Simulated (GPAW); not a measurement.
# Core-hole calculation of the K K edge in KMgF3 (Pm-3m), part 2 of 3

Aim: the near-edge shape at the K K edge of KMgF3 (Pm-3m), and what the core hole does to it.

GPAW 26.7.0; X-ray absorption from dipole matrix elements to empty bands, plane-wave PAW LDA.

So far. Step 2 (Ground state of the crystal): The mesh shows a gap of 6.97 eV, so the hole is first treated in a charged cell, without the excited electron. Step 3 (Spectrum without a core hole, K atom 1): Main maxima below 30 eV (height): 3.6 eV (1.03), 9.4 eV (3.01), 17.4 eV (1.45) and 22.9 eV (0.90). A K edge sees empty p states on the absorber.

## Step 5: Spectrum with FCH, K atom 1

The holes are 5.6 Å apart. In GPAW the data set carries the hole's charge, so charge=0 means a charged cell and charge=-1 a neutral one. The excited electron is left out and a uniform background balances the charge. After the field has converged, empty bands are computed with the density fixed and the dipole matrix elements are summed.

xas.py reads:

```python
import numpy as np
from ase import Atoms
from ase.parallel import parprint, paropen
from gpaw import GPAW, PW, FermiDirac, Mixer, MixerDif, setup_paths
from gpaw.test import gen
setup_paths.insert(0, '.')
gen('K', name='fch1s', xcname='LDA', corehole=(1, 0, 1), write_xml=True)
from gpaw.mpi import world
world.barrier()

atoms = Atoms('K2Mg2F6',
    cell=[[3.9859, 0, 3.9859],
     [0, 3.9859, 3.9859],
     [-3.9859, 0, 3.9859]],
    scaled_positions=[[0.25, 0.5, 0.75],
     [0.75, 0.5, 0.25],
     [0, 0, 0],
     [0.5, 0, 0.5],
     [0.25, 0, 0.25],
     [0.75, 0, 0.75],
     [0.75, 0.5, 0.75],
     [0.25, 0.5, 0.25],
     [0.25, 0, 0.75],
     [0.75, 0, 0.25]],
    pbc=True)
atoms.calc = calc = GPAW(legacy_gpaw=True, mode=PW(500, force_complex_dtype=True), xc='LDA', setups={0: 'fch1s'},
    kpts={'size': (5, 5, 5), 'gamma': True}, occupations=FermiDirac(0.02),
    charge=0, mixer=Mixer(0.1, 5, 50), maxiter=150,
    convergence={'density': 0.0001, 'eigenstates': 1e-6}, txt='scf.txt')
energy = atoms.get_potential_energy() + calc.get_reference_energy()
ef = calc.get_fermi_level()
out = dict(energy=energy, fermi=ef, forces=atoms.get_forces().tolist())
parprint(f'all-electron energy {energy:.4f} eV, Fermi level {ef:.4f} eV')
ev = np.array([[calc.get_eigenvalues(k, s) for k in range(len(calc.get_ibz_k_points()))] for s in range(calc.get_number_of_spins())])
out['homo'], out['lumo'], out['counts'] = ev[ev < ef].max(), ev[ev > ef].min(), sorted(set((ev < ef).sum((0, 2)).tolist()))
out['filled'] = (ev[:, 0] < ef).sum(1).tolist()

from ase.units import Ha
from gpaw.xas import dipole_matrix_elements
nb = int(calc.get_number_of_electrons() / 2) + 78
top, nb = nb, nb + 8 + nb // 12
nscf = calc.fixed_density(kpts={'size': (6, 6, 6), 'gamma': True}, nbands=nb,
    convergence={'bands': top, 'eigenstates': 5e-3}, maxiter=60, txt='nscf.txt')
cell = atoms.cell.array
ops = [cell.T @ U.T @ np.linalg.inv(cell.T) for U in nscf.wfs.kd.symmetry.op_scc]
filled = [40]  # bands filled in the ground state, by spin
E = np.arange(-6, 34, 0.1)
fwhm = np.interp(E, [4, 25], [0.9, 3.5])
Y, X, zero, highest = 0, 0, 1e9, 1e9
for spin in range(nscf.get_number_of_spins()):
    wfs = nscf.wfs
    mine = wfs.bd.get_slice()  # this rank's bands
    A = dipole_matrix_elements(wfs.setups[0])
    eps = np.zeros((wfs.kd.nibzkpts, nb))
    d = np.zeros((3, A.shape[1], wfs.kd.nibzkpts, nb), complex)
    for kpt in wfs.kpt_u:
        if kpt.s == spin and 0 in kpt.P_ani:
            eps[kpt.k, mine] = kpt.eps_n * Ha
            d[:, :, kpt.k, mine] = (kpt.weight * wfs.nspins / 2) ** 0.5 * np.inner(A, kpt.P_ani[0])
    world.sum(eps)
    world.sum(d)
    T = np.einsum('amkn,bmkn->abkn', d, d.conj()).real
    T = sum(np.einsum('ai,ijkn,bj->abkn', R, T, R) for R in ops) / len(ops)
    empty = np.ones_like(eps, bool) & (np.arange(nb) >= filled[spin])
    zero, highest = min(zero, eps[empty].min()), min(highest, eps[:, top - 1].min())
    lines = [(eps, T, empty)] if spin == 0 else lines + [(eps, T, empty)]
for eps, T, empty in lines:
    f = np.einsum('aakn->akn', T).reshape(3, -1)
    x = eps.ravel() - zero
    w = np.interp(x, E, fwhm) / 2.35482
    g = np.exp(-0.5 * ((E[:, None] - x) / w) ** 2) / (w * (2 * np.pi) ** 0.5)
    Y = Y + (f * empty.ravel()) @ g.T
    X = X + (f * ~empty.ravel()) @ g.T
out.update(E=E.round(2).tolist(), xas=Y.tolist(), xes=X.tolist(), zero=zero, valid=highest - zero, nk=len(eps), nb=nb)
for i in range(0, len(E), 10):
    parprint(f'{E[i]:7.2f}', *(f'{v:10.3e}' for v in Y[:, i]))
import json
with paropen('out.json', 'w') as f:
    json.dump(out, f)
```

Command:

```bash
$ OMP_NUM_THREADS=1 mpirun -n 4 gpaw python xas.py
```

Numbers of over 12 decimals in the logs are rounded to 6 here.

The program printed:

```text
Input parameters:
  convergence: {density: 0.0001,
                eigenstates: 1e-06}
  kpts: {gamma: True,
         size: (5, 5, 5)}
  maxiter: 150
  mixer: {backend: pulay,
          beta: 0.1,
          method: separate,
          nmaxold: 5,
          weight: 50}
  mode: {ecut: 500.0,
         force_complex_dtype: True,
         name: pw}
  occupations: {fixmagmom: False,
                name: fermi-dirac,
                width: 0.02}
  setups: {0: fch1s}

Initialize ...

[... PAW data sets ...]

Reference energy: -56110.363662  # eV

Spin-paired calculation

[... convergence settings ...]
Symmetries present (total): 24
  [... symmetry matrices ...]

125 k-points: 5 x 5 x 5 Monkhorst-Pack grid
10 k-points in the irreducible part of the Brillouin zone
       k-points in crystal coordinates                weights
   0:     0.00000000    0.00000000    0.00000000          1/125
   1:     0.20000000    0.20000000    0.00000000          8/125
   2:     0.20000000    0.20000000    0.20000000          6/125
   3:     0.40000000    0.20000000    0.00000000         12/125
   4:     0.40000000    0.20000000    0.40000000         24/125
   5:     0.40000000    0.40000000   -0.40000000         12/125
   6:     0.40000000    0.40000000   -0.20000000         24/125
   7:     0.40000000    0.40000000    0.00000000          8/125
   8:     0.40000000    0.40000000    0.20000000         24/125
   9:     0.40000000    0.40000000    0.40000000          6/125

Wave functions: Plane wave expansion
  Cutoff energy: 500.000 eV
  Number of coefficients (min, max): 3194, 3221
  Pulay-stress correction: 0.000000 eV/Ang^3 (de/decut=0.000000)
  Using FFTW library
  Wavefunction extrapolation:
    Improved wavefunction reuse through dual PAW basis

Occupation numbers: Fermi-Dirac:
  width: 0.0200  # eV

Eigensolver
   Davidson(niter=2)

Densities:
  Coarse grid: 30*30*30 grid
  Fine grid: 60*60*60 grid
  Total Charge: 1.000000

Density mixing:
  Method: separate
  Backend: pulay
  Linear mixing parameter: 0.1
  old densities: 5
  Width of damping distribution: 1.1
  Damping of long wavelength oscillations: 50

[... Hamiltonian set-up ...]
Number of atoms: 10
Number of atomic orbitals: 50
Number of bands in calculation: 50
Number of valence electrons: 80
Bands to converge: occupied

... initialized

Initializing position-dependent things.

Density initialized from atomic densities
Creating initial wave functions:
  50 bands from LCAO basis set

              F

         K         K

            F
              F
       F    Mg   F

            F

            Mg

Atomic positions and initial magnetic moments

Positions:
   0 K     -1.992950    1.992950    5.978850    ( 0.0000,  0.0000,  0.0000)
   1 K      1.992950    1.992950    5.978850    ( 0.0000,  0.0000,  0.0000)
   2 Mg     0.000000    0.000000    0.000000    ( 0.0000,  0.0000,  0.0000)
   3 Mg     0.000000    0.000000    3.985900    ( 0.0000,  0.0000,  0.0000)
   4 F      0.000000    0.000000    1.992950    ( 0.0000,  0.0000,  0.0000)
   5 F     -0.000000    0.000000    5.978850    ( 0.0000,  0.0000,  0.0000)
   6 F     -0.000000    1.992950    7.971800    ( 0.0000,  0.0000,  0.0000)
   7 F      0.000000    1.992950    3.985900    ( 0.0000,  0.0000,  0.0000)
   8 F     -1.992950    0.000000    3.985900    ( 0.0000,  0.0000,  0.0000)
   9 F      1.992950    0.000000    3.985900    ( 0.0000,  0.0000,  0.0000)

Unit cell:
           periodic     x           y           z      points  spacing
  1. axis:    yes    3.985900    0.000000    3.985900    30     0.1534
  2. axis:    yes    0.000000    3.985900    3.985900    30     0.1329
  3. axis:    yes   -3.985900    0.000000    3.985900    30     0.1534

  Lengths:   5.636914   5.636914   5.636914
  Angles:   60.000000  90.000000  60.000000

Effective grid spacing dv^(1/3) = 0.1674

iter:   1   -69.994441
iter:   2   -68.488388   -0.98  -1.27
iter:   3   -66.787989   -0.72  -1.36
iter:   4   -66.768066   -1.23  -1.54
iter:   5   -66.709107   -1.70  -1.76
iter:   6   -66.691641   -2.30  -2.37
iter:   7   -66.686923c  -3.28  -2.65
iter:   8   -66.680178c  -2.92  -2.62
iter:   9   -66.680765c  -3.85  -3.42
iter:  10   -66.679835c  -4.07  -3.07
iter:  11   -66.679844c  -4.87  -3.99
iter:  12   -66.679838c  -6.40c -4.24c

Converged after 12 iterations.

Dipole moment: (-1.410684, -0.000000, -0.000000) |e|*Ang

Energy contributions relative to reference atoms: (reference = -56110.363662)

Kinetic:         +9.329056
Potential:      -24.346961
External:        +0.000000
XC:             -51.183291
Entropy (-ST):   -0.000000
Local:           -0.478643
SIC:             +0.000000
--------------------------
Free energy:    -66.679838
Extrapolated:   -66.679838

Showing only first 2 kpts
 Kpt  Band  Eigenvalues  Occupancy
  0    38      0.46668    2.00000
  0    39      0.46669    2.00000
  0    40      6.67921    0.00000
  0    41      7.76174    0.00000

  1    38      0.34894    2.00000
  1    39      0.41129    2.00000
  1    40      7.17712    0.00000
[...]
Fermi level: 2.36867

Gap: 6.213 eV
Transition (v -> c):
  (s=0, k=0, n=39, [0.00, 0.00, 0.00]) -> (s=0, k=0, n=40, [0.00, 0.00, 0.00])
No difference between direct/indirect transitions

Forces in eV/Ang:
  0 K     0.00000    0.00000    0.00000
  1 K    -0.00000    0.00000   -0.00000
  2 Mg    0.00000    0.00000    0.00000
  3 Mg    0.00000   -0.00000   -0.00000
  4 F    -0.00000    0.00000   -0.00000
  5 F     0.00000    0.00000    0.00000
  6 F     0.00000   -0.00000    0.00000
  7 F    -0.00000    0.00000   -0.00000
  8 F    -0.00000   -0.00000    0.00000
  9 F     0.00000   -0.00000    0.00000
Scalar-relativistic atomic LDA calculation for K (Potassium, Z=19)
Core hole in 1s state (1s occupation: 1.0)
600 radial gridpoints.
|------------------------------------------------|
|------------------------------------------------|
[... the atom generator's iteration count ...]

Energy contributions:
-------------------------
Kinetic:     +469.366302
XC:           -26.651020
Potential:   -910.221085
-------------------------
Total:       -467.505804

state      eigenvalue         ekin         rmax
-----------------------------------------------
1s^1.0 :  -137.009401   178.002510        0.053
2s^2.0 :   -14.952275    30.996296        0.308
2p^6.0 :   -12.557947    30.837461        0.248
3s^2.0 :    -1.923222     6.111175        1.010
3p^6.0 :    -1.291340     5.210461        1.046
4s^1.0 :    -0.332521     0.861316        3.154
-----------------------------------------------
(units: Bohr and Hartree)

Generating PAW setup
Kinetic energy of the core from tauc = 426.649692
Cutoffs:
rc(s)=2.120
rc(p)=2.090
rc(d)=1.770
rc(vbar)=2.070
rc(comp)=2.090
rc(nct)=2.120

Kinetic energy of the core states: 425.019867
Charge: 1.0
Core electrons: 9.0
Valence electrons: 9.0
Pseudo-core charge: 0.000157
Shape function alpha=2.289
Pseudo-electron charge 6.225162
state    eigenvalue         norm
--------------------------------
3s(2) :    -1.923222     0.851849
4s(1) :    -0.332521     0.979351
3p(6) :    -1.291340     0.590326
*p    :    -0.291340
*d    :     0.000000
--------------------------------

Diagonalizing with gridspacing h=0.050

state   all-electron     PAW
-------------------------------
3s:      -1.923222    -1.923900
3p:      -1.291340    -1.292876
*d:                   -0.316348
*f:                   -0.033378
-------------------------------
all-electron energy -56177.0435 eV, Fermi level 2.3687 eV
[...]
31.00  1.024e-06  1.024e-06  1.024e-06
  32.00  1.484e-06  1.484e-06  1.484e-06
  33.00  1.927e-06  1.927e-06  1.927e-06
```

Elapsed: 27 s, on 4 MPI ranks of Intel Xeon Platinum 8375C at 2.90GHz (Ice Lake), shared host; peak memory 0.31 GiB; 1.8 min of CPU time.

The K K spectrum, K atom 1, full core hole (charged cell) (energy from the lowest empty level; intensity scaled to a mean of 1 over the first 20 eV):

```tsv
E (eV)	intensity
-2.0	0.00
-0.5	0.00
1.0	0.11
2.5	0.26
4.0	1.36
5.5	1.34
7.0	1.52
8.5	2.48
10.0	1.63
11.5	0.64
13.0	0.43
14.5	0.46
16.0	0.79
17.5	1.19
19.0	0.84
20.5	0.70
22.0	0.79
23.5	0.70
25.0	0.51
26.5	0.36
28.0	0.33
29.5	0.51
```

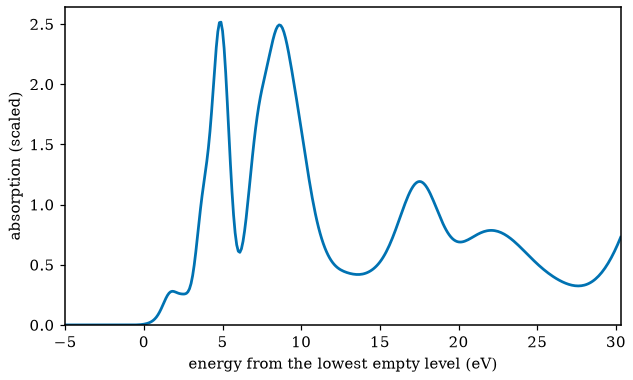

The K K edge, K atom 1, full core hole (charged cell): main maxima at 4.9, 8.6 and 17.5 eV.

Main maxima below 29 eV (height): 4.9 eV (2.52), 8.6 eV (2.49), 17.5 eV (1.19) and 22.1 eV (0.79). 

The hole costs E(hole) − E(ground) = 3605.88 eV, and the lowest empty level of the hole cell on the spectrum's mesh lies at 6.68 eV, which puts the zero at 3612.56 eV. One term is added: -19.73 eV, since the hole is spin-paired here and a spin-polarised one costs that much less in the free atom (computed apart). The photon energy is then 3592.83 eV. The tabulated edge of the element is 3608.4 eV. The functional and the charged cell's background leave an error in such absolute values: in the free atom LDA prices this hole 11.1 eV below PBE (computed apart), and PBE is itself good to a few eV.

## Step 6: Spectrum with HCH, K atom 1

The holes are 5.6 Å apart. The data set carries half a charge, which charge=0 leaves uncompensated but for the background. Half a hole is Slater's transition state, a compromise that weakens the attraction. After the field has converged, empty bands are computed with the density fixed and the dipole matrix elements are summed.

Changed against the first core-hole run: core hole from full to half.

xas.py, as its differences from that of step 5:

```diff
@@ -6,3 +6,3 @@
 setup_paths.insert(0, '.')
-gen('K', name='fch1s', xcname='LDA', corehole=(1, 0, 1), write_xml=True)
+gen('K', name='hch1s', xcname='LDA', corehole=(1, 0, 0.5), write_xml=True)
 from gpaw.mpi import world
@@ -25,3 +25,3 @@
     pbc=True)
-atoms.calc = calc = GPAW(legacy_gpaw=True, mode=PW(500, force_complex_dtype=True), xc='LDA', setups={0: 'fch1s'},
+atoms.calc = calc = GPAW(legacy_gpaw=True, mode=PW(500, force_complex_dtype=True), xc='LDA', setups={0: 'hch1s'},
     kpts={'size': (5, 5, 5), 'gamma': True}, occupations=FermiDirac(0.02),
```

The program printed:

```text
Input parameters:
  convergence: {density: 0.0001,
                eigenstates: 1e-06}
  kpts: {gamma: True,
         size: (5, 5, 5)}
  maxiter: 150
  mixer: {backend: pulay,
          beta: 0.1,
          method: separate,
          nmaxold: 5,
          weight: 50}
  mode: {ecut: 500.0,
         force_complex_dtype: True,
         name: pw}
  occupations: {fixmagmom: False,
                name: fermi-dirac,
[...]
*p    :     0.026824
*d    :     0.000000
--------------------------------

Diagonalizing with gridspacing h=0.050

state   all-electron     PAW
-------------------------------
3s:      -1.591468    -1.592096
3p:      -0.973176    -0.974597
*d:                   -0.120295
*f:                    0.014644
-------------------------------
all-electron energy -58006.3919 eV, Fermi level 2.4110 eV
[...]
32.00  1.272e-06  1.272e-06  1.272e-06
  33.00  1.718e-06  1.718e-06  1.718e-06
[key lines of the parts left out:]
Converged after 12 iterations.
Dipole moment: (-0.699083, -0.000000, -0.000000) |e|*Ang
Free energy:    -59.244915
Fermi level: 2.41101
```

Run time: 27 s. Hardware: 4 MPI ranks; peak memory 0.31 GiB.

```tsv
E (eV)	first run	this run
-2.0	0.00	0.00
-1.0	0.00	0.00
0.0	0.01	0.01
1.0	0.11	0.07
2.0	0.27	0.22
3.0	0.34	0.85
4.0	1.36	0.78
5.0	2.44	1.40
6.0	0.61	0.65
7.0	1.52	1.16
8.0	2.25	2.23
9.0	2.38	2.77
10.0	1.63	2.06
11.0	0.86	1.02
12.0	0.52	0.61
13.0	0.43	0.46
14.0	0.43	0.46
15.0	0.52	0.61
16.0	0.79	0.97
17.0	1.13	1.28
18.0	1.14	1.21
19.0	0.84	0.85
20.0	0.69	0.66
21.0	0.74	0.72
22.0	0.79	0.84
23.0	0.75	0.85
24.0	0.64	0.72
25.0	0.51	0.54
26.0	0.40	0.40
27.0	0.34	0.31
28.0	0.33	0.27
29.0	0.42	0.33
30.0	0.64	0.50
```

The scaled spectrum changes by 24 % r.m.s. Another feature, at 8.9 eV (2.77), becomes the highest below 24 eV; the one at 4.9 eV (2.52) is now at 4.8 eV (1.52).

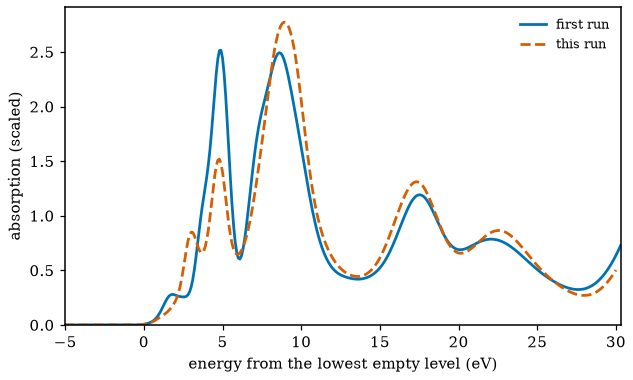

The effect of the change (core hole from full to half).

## Step 7: Cell without a hole, the energy reference

The cell changes for the next run, so it gets a reference energy of its own.

scf.py reads:

```python
import numpy as np
from ase import Atoms
from ase.parallel import parprint, paropen
from gpaw import GPAW, PW, FermiDirac, Mixer, MixerDif, setup_paths
from gpaw.test import gen
setup_paths.insert(0, '.')
gen('K', name='nch1s', xcname='LDA', corehole=(1, 0, 0), write_xml=True)
from gpaw.mpi import world
world.barrier()

atoms = Atoms('KMgF3',
    cell=[[3.9859, 0, 0],
     [0, 3.9859, 0],
     [0, 0, 3.9859]],
    scaled_positions=[[0.5, 0.5, 0.5],
     [0, 0, 0],
     [0, 0, 0.5],
     [0, 0.5, 0],
     [0.5, 0, 0]],
    pbc=True)
atoms.calc = calc = GPAW(legacy_gpaw=True, mode=PW(500, force_complex_dtype=True), xc='LDA', setups={0: 'nch1s'},
    kpts={'size': (5, 5, 5), 'gamma': True}, occupations=FermiDirac(0.02),
    charge=0, mixer=Mixer(0.1, 5, 50), maxiter=150,
    convergence={'density': 0.0001, 'eigenstates': 1e-6}, txt='scf.txt')
energy = atoms.get_potential_energy() + calc.get_reference_energy()
ef = calc.get_fermi_level()
out = dict(energy=energy, fermi=ef, forces=atoms.get_forces().tolist())
parprint(f'all-electron energy {energy:.4f} eV, Fermi level {ef:.4f} eV')
ev = np.array([[calc.get_eigenvalues(k, s) for k in range(len(calc.get_ibz_k_points()))] for s in range(calc.get_number_of_spins())])
out['homo'], out['lumo'], out['counts'] = ev[ev < ef].max(), ev[ev > ef].min(), sorted(set((ev < ef).sum((0, 2)).tolist()))
out['filled'] = (ev[:, 0] < ef).sum(1).tolist()
import json
with paropen('out.json', 'w') as f:
    json.dump(out, f)
```

Command:

```bash
$ OMP_NUM_THREADS=1 mpirun -n 4 gpaw python scf.py
```

The program printed:

```text
Input parameters:
  convergence: {density: 0.0001,
                eigenstates: 1e-06}
  kpts: {gamma: True,
         size: (5, 5, 5)}
  maxiter: 150
  mixer: {backend: pulay,
          beta: 0.1,
          method: separate,
          nmaxold: 5,
          weight: 50}
  mode: {ecut: 500.0,
         force_complex_dtype: True,
         name: pw}
  occupations: {fixmagmom: False,
                name: fermi-dirac,
[...]
3s(2) :    -1.292727     0.968078
4s(1) :    -0.089213     0.996153
3p(6) :    -0.692304     0.721542
*p    :     0.307696
*d    :     0.000000
--------------------------------

Diagonalizing with gridspacing h=0.050

state   all-electron     PAW
-------------------------------
3s:      -1.292727    -1.293301
3p:      -0.692304    -0.693571
*d:                    0.006385
*f:                    0.053587
-------------------------------
all-electron energy -29891.4650 eV, Fermi level 2.4219 eV
[key lines of the parts left out:]
Converged after 12 iterations.
Dipole moment: (-0.000000, -0.000000, -0.000000) |e|*Ang
Free energy:    -26.688618
Fermi level: 2.42188
```

Elapsed: 5.3 s, on 4 MPI ranks; peak memory 0.17 GiB.

(Continued in part 3 of 3.)

[Banner, clock and machine lines of the logs are left out without a mark of their own.]

[Logs are printed without paths, hosts, clocks, repeated set-up lines and the standing remarks that a program may print on its own settings, such as how far it seeks lower states.]

[Hosts, paths, dates, database ids (printed as entryN), source tags and the programs' standing remarks are cut or masked in the printed files.]

[Lists of maxima count a maximum above −3 eV only where it reaches 4 % of the highest in the window and stands out from its surroundings by 2 % of it (1.5 % where it reaches 55 %); shoulders and weaker maxima are passed over, and of the rest the first, up to two pre-edge ones and the few strongest are named.]
